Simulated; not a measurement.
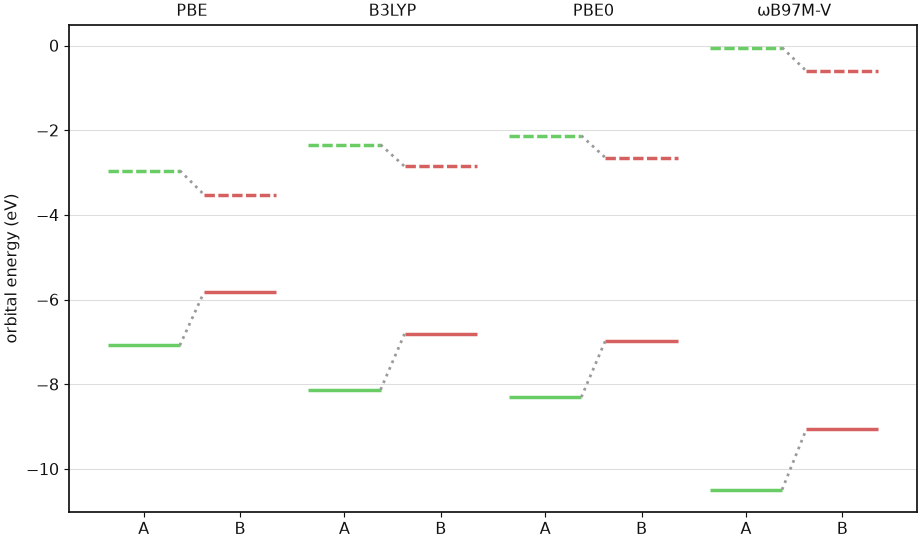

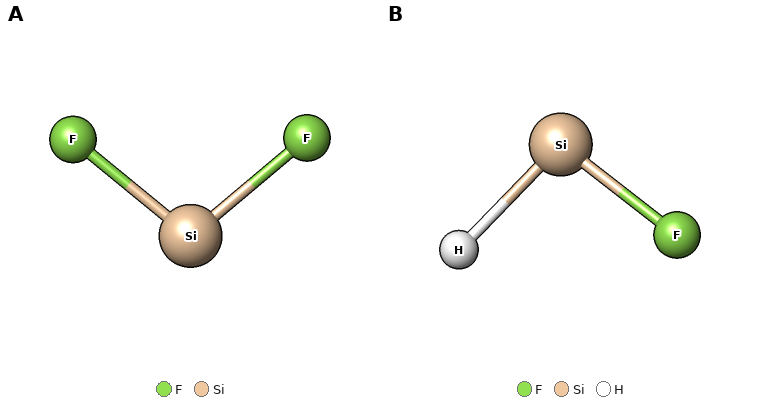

One change: A, SiF₂ (SMILES F[Si]F), becomes B, SiHF (SMILES F[SiH]). F on Si is replaced by H. HOMO (solid) and LUMO (dashed) computed in def2-TZVPP at PBE0-D4/def2-TZVP geometries, both minima by their frequencies, gas phase.

Question: What does the change do to HOMO and LUMO?

Answer: PBE: the HOMO rises by 1.25 eV, the LUMO falls by 0.56 eV, and the separation goes from 4.13 to 2.31 eV. B3LYP: the HOMO rises by 1.32 eV, the LUMO falls by 0.52 eV, and the separation goes from 5.79 to 3.95 eV. PBE0: the HOMO rises by 1.34 eV, the LUMO falls by 0.52 eV, and the separation goes from 6.18 to 4.32 eV. ωB97M-V: the HOMO rises by 1.42 eV, the LUMO falls by 0.55 eV, and the separation goes from 10.44 to 8.47 eV.

Question: Do the functionals agree on the effect?

Answer: They agree on the direction for both levels; the HOMO shift lies between 1.25 and 1.42 eV and the LUMO shift between −0.56 and −0.52 eV, while the separations themselves differ by up to 6.3 eV between functionals.
